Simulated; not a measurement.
**Geometry relaxation of S**

S (Pm-3m, 1 atom in the cell), computed with DFT, PBEsol, PAW with the program's default frozen-core files, scalar-relativistic, no spin polarisation.

The structure was built on a prototype by a generator; it need not be a known phase. Its volume is 0.73 times that of the source entry. It belongs to a series of runs on one base structure; here: sc relaxed under pressure, PAW files.

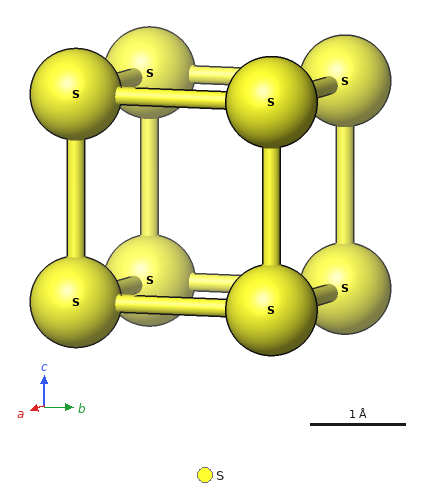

**Figure 1.** The starting structure (ball-and-stick view of the cell of the calculation, seen slightly off an axis). An atom can appear more than once, as a periodic image. Near neighbours in the periodic cell (some may lie outside the picture): S has 6 S at 2.22 Å.

### Key numbers

- outcome: converged
- space group (tolerance 0.01 Å): Pm-3m (221)
- electrons treated: 6
- free energy: −883.5555 eV
- Fermi energy: 16.959 eV
- pressure: 69.03 GPa
- final volume: 11.00 Å³
- largest force (length of the vector) at the end: under 0.001 eV/Å
- final cell: a = 2.224 Å, b = 2.224 Å, c = 2.224 Å, α = 90.00°, β = 90.00°, γ = 90.00°
- hardware: 1 thread of Arm Neoverse V2, 112 GiB of memory available, shared host
- wall time: 3.9 s
- peak memory: 0.26 GiB

### Notes

The cell was relaxed to the target pressure of the input; what is minimised is then the enthalpy E + pV.

### Input file
```yaml
crystal:
  lattice:
    - [2.2155741265, 0.0, 0.0]
    - [0.0, 2.2155741265, 0.0]
    - [0.0, 0.0, 2.2155741265]
  atoms:
    - { symbol: S, position: [0.0, 0.0, 0.0] }
kpoints:
  mp_grid: { grid: [16, 16, 16] }
scf:
  occupations: { method: fermi_dirac, width: 0.1 }
hamiltonian:
  xc: pbesol
  pseudopotentials: { kind: paw }
output:
  forces: true
  stress: true
  eigenvalues: true
relax:
  f_tol: 0.005
  max_steps: 40
  cell: { p_target: 69.0, stress_tol: 0.035 }
```

Launched with:
```bash
dft run input.yaml --threads 1 --pin off --max-ram 3584MiB --backend cpu --events-out ev --progress --plain --runs-dir out
```

### What the program printed
```
Engine: dft, aarch64-unknown-linux-gnu
Pseudopotentials: kind: paw
Pseudopotential: S, paw, valence charge 6, recommended cutoff 420 eV (normal), S.paw
Functional definition: PBEsol
  exchange = pbesol_x
  correlation = pbesol_c
Crystal: 1 atoms, lattice volume = 10.876 Å³
Basis set: ecut = 420 eV, 203 PW (Γ), exchange–correlation on 30×30×30 points (8 copies of the dense FFT grid, shifted against one another)
Bands: 7, of which v1, the nominal top of the filled ones, is band 3 counted from 1 (2 counted from 0)
Symmetry: 48 space group operations
Space group: Pm-3m (ITA 221), of the structure as read, at distance tolerance 2.2e-5 Å
k-points: 165 of 4096
Non-local potential: S, projectors of the file, l = 0: 2, l = 1: 2, l = 2: 2
PAW form: soft (Blöchl's): semilocal exchange-correlation on the pseudo side does not see the compensation charge
PAW frozen core: S, regenerated for the run's functional, and the local potential with it (the file was generated under x = pbe(κ = 0.804, μ = 0.2195149727645171), c = pbe(β = 0.06672455060314922))
PAW one-centre angular grid: S, 110 points (default); XC on 64 Gauss nodes
Initial density: superposition of atomic densities (neutral atoms: chi_scale 0, normalization atom), corrected by the library's trained network
Initial wavefunctions: pseudopotential atomic-orbital guess
Functional: x = pbesol(κ = 0.804, μ = 0.12345679012345678), c = pbesol(β = 0.046)
SCF iter   1: F=—  HF=-883.498379 eV  |F-HF|=—  |Δ(HF+E_count)|=         —  Δρ=7.81e-3  dr2=4.93e-3  ethr=1.77e-3  ⟨swp⟩=5.5  Hψ=10176  notcnv=0
preconditioner: auto → none  [metal: Δε(μ)=0.139 eV  Ē_g=18.462 eV  σ=0.100 eV  W_gap=0.32  n_scr=0 (ndim 8)  ℏωp=27.6 eV  f_vac=0.000  D(μ)=0.21/eV (n_scr^D=0)]
SCF iter   2: F=—  HF=-883.498189 eV  |F-HF|=—  |Δ(HF+E_count)|=   1.90e-4  Δρ=3.64e-3  dr2=9.01e-4  ethr=8.21e-5  ⟨swp⟩=1.0  Hψ=2479  notcnv=0
SCF iter   3: F=—  HF=-883.498633 eV  |F-HF|=—  |Δ(HF+E_count)|=   4.44e-4  Δρ=4.06e-4  dr2=7.62e-6  ethr=1.50e-5  ⟨swp⟩=2.0  Hψ=1635  notcnv=0
SCF iter   4: F=—  HF=-883.498711 eV  |F-HF|=—  |Δ(HF+E_count)|=   7.77e-5  Δρ=8.99e-5  dr2=8.73e-7  ethr=1.27e-7  ⟨swp⟩=2.4  Hψ=1637  notcnv=0
iter 5 did not close the SCF: its close was put off for the readings that it lacked (scf_convergence_deferred on its scf_iter line)
SCF iter   5: F=-883.498711 eV  HF=-883.498711 eV  |F-HF|=2.44e-9  |Δ(HF+E_count)|=   2.55e-7  Δρ=8.32e-6  dr2=7.75e-9  ethr=1.46e-8  ⟨swp⟩=2.0  Hψ=1630  notcnv=0
SCF iter   6: F=-883.498711 eV  HF=-883.498711 eV  |F-HF|=3.80e-11  |Δ(HF+E_count)|=   1.23e-9  Δρ=8.43e-7  dr2=8.12e-11  ethr=1.29e-10  ⟨swp⟩=1.3  Hψ=3487  notcnv=0
SCF 1 converged in 6 iterations: F = -883.498711 eV  dr2 = 8.12e-11
  greatest PAW one-centre occupation: 0.882 electrons in one spin orbital (limit 2), on the S atom at site 0 (counted from 0), in its partial waves of l = 0
relax step   1: F+E_penalty+E_count = -883.49871050 eV  Δ(F+E_penalty+E_count) = +0.000e0 eV  max|allowed force component| = 0.000e0 eV/Å  Δτ_max = 0.0000 Å  P = +72.324 GPa  Ω = 10.876 Å³  (6 SCF iters, dr2 threshold 1.00e-7 eV, accepted)
Crystal: 1 atoms, lattice volume = 10.957 Å³
Initial density: handed on by an earlier stage of this run
Initial wavefunctions: those handed on with the density
iter 1 solved again at ethr=3.70e-7 eV; its pass at ethr=3.10e-3 eV (dr2=2.22e-5 eV) is discarded
SCF iter   1: F=—  HF=-883.534674 eV  |F-HF|=—  |Δ(HF+E_count)|=         —  Δρ=5.71e-4  dr2=2.19e-5  ethr=3.70e-7  ⟨swp⟩=1.8  Hψ=10289  notcnv=0
preconditioner: auto → none  [metal: Δε(μ)=0.132 eV  Ē_g=18.386 eV  σ=0.100 eV  W_gap=0.29  n_scr=0 (ndim 8)  ℏωp=27.5 eV  f_vac=0.000  D(μ)=0.23/eV (n_scr^D=0)]
SCF iter   2: F=—  HF=-883.534749 eV  |F-HF|=—  |Δ(HF+E_count)|=   7.49e-5  Δρ=2.65e-4  dr2=4.18e-6  ethr=3.65e-7  ⟨swp⟩=1.0  Hψ=1155  notcnv=0
SCF iter   3: F=-883.534748 eV  HF=-883.534748 eV  |F-HF|=6.91e-10  |Δ(HF+E_count)|=   6.38e-7  Δρ=1.44e-5  dr2=1.14e-8  ethr=1.67e-9  ⟨swp⟩=3.1  Hψ=3834  notcnv=0
SCF 2 converged in 3 iterations: F = -883.534748 eV  dr2 = 1.14e-8
  greatest PAW one-centre occupation: 0.883 electrons in one spin orbital (limit 2), on the S atom at site 0 (counted from 0), in its partial waves of l = 0
relax step   2: F+E_penalty+E_count = -883.53474822 eV  Δ(F+E_penalty+E_count) = -3.604e-2 eV  max|allowed force component| = 0.000e0 eV/Å  Δτ_max = 0.0000 Å  P = +70.221 GPa  Ω = 10.957 Å³  energy of the carried Pulay correction = -2.093e-5 eV  (3 SCF iters, dr2 threshold 1.00e-7 eV, accepted)
Crystal: 1 atoms, lattice volume = 11.004 Å³
iter 1 solved again at ethr=1.28e-7 eV; its pass at ethr=3.10e-3 eV (dr2=7.69e-6 eV) is discarded
SCF iter   1: F=—  HF=-883.555345 eV  |F-HF|=—  |Δ(HF+E_count)|=         —  Δρ=3.39e-4  dr2=7.59e-6  ethr=1.28e-7  ⟨swp⟩=1.8  Hψ=10267  notcnv=0
preconditioner: auto → none  [metal: Δε(μ)=0.048 eV  Ē_g=18.349 eV  σ=0.100 eV  W_gap=0.12  n_scr=0 (ndim 8)  ℏωp=27.4 eV  f_vac=0.000  D(μ)=0.24/eV (n_scr^D=0)]
SCF iter   2: F=—  HF=-883.555424 eV  |F-HF|=—  |Δ(HF+E_count)|=   7.97e-5  Δρ=1.59e-4  dr2=1.48e-6  ethr=1.26e-7  ⟨swp⟩=1.0  Hψ=1155  notcnv=0
SCF iter   3: F=-883.555424 eV  HF=-883.555424 eV  |F-HF|=3.18e-10  |Δ(HF+E_count)|=   2.03e-7  Δρ=7.70e-6  dr2=3.39e-9  ethr=1.67e-9  ⟨swp⟩=3.0  Hψ=3794  notcnv=0
SCF 3 converged in 3 iterations: F = -883.555424 eV  dr2 = 3.39e-9
relax step   3: F+E_penalty+E_count = -883.55542420 eV  Δ(F+E_penalty+E_count) = -2.068e-2 eV  max|allowed force component| = 0.000e0 eV/Å  Δτ_max = 0.0000 Å  P = +69.031 GPa  Ω = 11.004 Å³  energy of the carried Pulay correction = -3.315e-5 eV  (3 SCF iters, dr2 threshold 1.00e-7 eV, accepted)
Initial wavefunctions: pseudopotential atomic-orbital guess (no wavefunctions were taken with the density)
iter 1 solved again at ethr=1.92e-7 eV; its pass at ethr=3.10e-3 eV (dr2=1.15e-5 eV) is discarded
SCF iter   1: F=—  HF=-883.555374 eV  |F-HF|=—  |Δ(HF+E_count)|=         —  Δρ=1.13e-5  dr2=4.29e-9  ethr=1.92e-7  ⟨swp⟩=2.4  Hψ=13367  notcnv=0
eigensolver tolerance schedule: the retry pair's looser diagonalisation over-reported the residual by 2689.20 of it (diagonalisation noise at 0.20 of the residual, at the tolerance the schedule requests for it); recorded, not acted on — ethr = c·dr2/N_el stays at c = 1.0e-1
preconditioner: auto → none  [metal: Δε(μ)=0.049 eV  Ē_g=18.349 eV  σ=0.100 eV  W_gap=0.12  n_scr=0 (ndim 8)  ℏωp=27.4 eV  f_vac=0.000  D(μ)=0.24/eV (n_scr^D=0)]
SCF iter   2: F=—  HF=-883.555455 eV  |F-HF|=—  |Δ(HF+E_count)|=   8.11e-5  Δρ=5.83e-6  dr2=9.86e-10  ethr=7.15e-11  ⟨swp⟩=2.1  Hψ=1709  notcnv=0
SCF iter   3: F=—  HF=-883.555455 eV  |F-HF|=—  |Δ(HF+E_count)|=  6.96e-10  Δρ=6.63e-7  dr2=1.63e-11  ethr=1.64e-11  ⟨swp⟩=1.0  Hψ=1155  notcnv=0
SCF iter   4: F=-883.555455 eV  HF=-883.555455 eV  |F-HF|=7.96e-13  |Δ(HF+E_count)|=  5.00e-12  Δρ=2.81e-7  dr2=1.84e-12  ethr=1.00e-12  ⟨swp⟩=5.0  Hψ=3587  notcnv=0
SCF 4 converged in 4 iterations: F = -883.555455 eV  dr2 = 1.84e-12
relax step   4: F+E_penalty+E_count = -883.55545519 eV  Δ(F+E_penalty+E_count) = -3.100e-5 eV  max|allowed force component| = 0.000e0 eV/Å  Δτ_max = 0.0000 Å  P = +69.034 GPa  Ω = 11.004 Å³  stress off target by 3.38e-2 GPa  SCF on the basis re-selected at this cell (its energy is not comparable with the rows above)  (4 SCF iters)
```

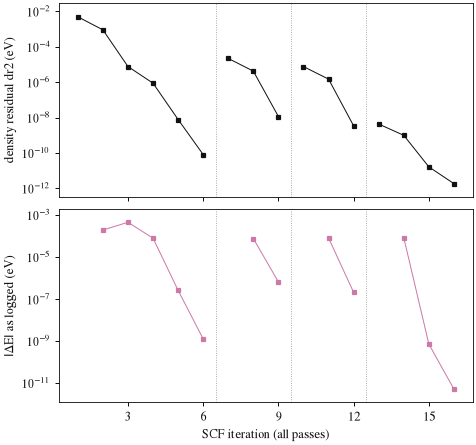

**Figure 2.** Convergence of the self-consistent field: density residual dr2 and size of the energy change against the SCF iteration. The dotted lines part the SCF passes of the relaxation: geometry steps, rejected trials and re-solves on a re-selected basis. The passes take 6, 3, 3 and 4 iterations.

```
basis re-selected at this cell: Δ(F+E_penalty+E_count) = -3.100e-5 eV, ΔP = +0.003 GPa vs the last step (what re-selecting the basis moved, of the pressure what is left beyond the Pulay correction that the steps carried, after the strain that the cell walked since its last selection, with what the two solves' SCF thresholds leave and, on support functions, any second-order correction that the steps lacked; it is no measure of the basis error at this ecutwfc). This SCF's stress stands 3.38e-2 GPa from its target on what of the cell is left free (relax.cell.stress_tol is 3.50e-2 GPa) and its largest allowed force component is 0.00e0 eV/Å (relax.f_tol is 5.00e-3 eV/Å): within both
SCF converged after 4 iterations
Free energy (F): -883.555455 eV
Harris-Foulkes:  -883.555455 eV  (|F-HF|=7.96e-13)
Internal energy: -883.547081 eV  (E = F + TS)
E sigma→0 (E₀):  -883.551268 eV
Entropy (-TS):   -0.008374 eV (-8.374 meV/atom)
Fermi energy:    16.959275 eV
--- Per-component energies (eV) ---
  E_band       = 44.286118
  E_kinetic    = 116.244498
  E_local      = -25.379500  (includes V_loc(G=0)·N_el)
  E_nonlocal   = 29.684718
  E_hartree    = 10.656435
  E_xc         = -99.836344
  E_vxc        = -92.288040  (∫ρ·V_xc dr)
  E_paw        = -584.350416  (= ΣΔE_a)
  E_vpaw       = -5.288433  (= ΣTr[D̂ρ^β])
  E_aug_tail   = 0.000002  (compensation charges beyond the density's cutoff)
  E_ewald      = -330.628422
  E_core_change = 0.061949  (= ΣΔE_core)
  E_smearing   = -0.008374  (= −TS)
  E_closure    = -0.000000  (closes the sum)
  Σ components = -883.555455   (vs F -883.555455, Δ=0.00e0)
--- Forces (eV/Å), atoms counted from 1 ---
  atom   1  S      0.00000000    -0.00000000     0.00000000
  max |Σ_I F_I| component: 5.14e-34 eV/Å
--- Stress (GPa, compression-positive) ---
       69.033755       0.000000      -0.000000
        0.000000      69.033755      -0.000000
       -0.000000      -0.000000      69.033755
  P = ⅓ Tr σ = 69.0338 GPa (690.338 kbar)
--- Band table (eV; the first three rows and the last of 165) ---
  k-point 0: bands = ["-5.7992", "19.4837", "19.4837", "19.4837", "22.0474", "22.0474", "31.1267"]
  k-point 1: bands = ["-5.6935", "17.7403", "19.5641", "19.5641", "22.1280", "23.6719", "31.4572"]
  k-point 2: bands = ["-5.3777", "15.1613", "19.8024", "19.8024", "22.3663", "25.8233", "32.4921"]
  k-point 164: bands = ["11.0571", "11.0571", "11.0571", "11.4948", "19.7295", "19.7295", "19.7295"]
--- Relaxed structure (3 steps of the walk, 3 accepted, 1 SCFs on fresh bases) ---
  F+E_penalty+E_count = -883.55545519 eV   max|allowed force component| = 0.000e0 eV/Å   (the final SCF, on the basis selected at the relaxed cell)
  cell:  # Å, volume = 11.0044 Å³
    - [2.2242776220784455, -1.5407439555097887e-33, -1.2839532962581572e-34]
    - [-1.5407439555097887e-33, 2.2242776220784455, 0.0]
    - [-1.2839532962581572e-34, 0.0, 2.2242776220784455]
  atoms:
    - { symbol: S, position: [0.0, 0.0, 0.0] }
```

### Trajectory as extended XYZ (Å, eV, eV/Å), 4 frames, from step=1 to step=4
```
1
Lattice="2.2156 0.0000 0.0000 0.0000 2.2156 0.0000 0.0000 0.0000 2.2156" Properties=species:S:1:pos:R:3:forces:R:3 step=1 energy=-883.49871 pressure_GPa=72.32
S     0.0000    0.0000    0.0000    0.0000   0.0000   0.0000
1
Lattice="2.2211 0.0000 0.0000 0.0000 2.2211 0.0000 0.0000 0.0000 2.2211" Properties=species:S:1:pos:R:3:forces:R:3 step=2 energy=-883.53475 pressure_GPa=70.22
S     0.0000    0.0000    0.0000    0.0000   0.0000   0.0000
1
Lattice="2.2243 0.0000 0.0000 0.0000 2.2243 0.0000 0.0000 0.0000 2.2243" Properties=species:S:1:pos:R:3:forces:R:3 step=3 energy=-883.55542 pressure_GPa=69.03
S     0.0000    0.0000    0.0000    0.0000   0.0000   0.0000
1
Lattice="2.2243 0.0000 0.0000 0.0000 2.2243 0.0000 0.0000 0.0000 2.2243" Properties=species:S:1:pos:R:3:forces:R:3 step=4 energy=-883.55546 pressure_GPa=69.03
S     0.0000    0.0000    0.0000    0.0000   0.0000   0.0000
```
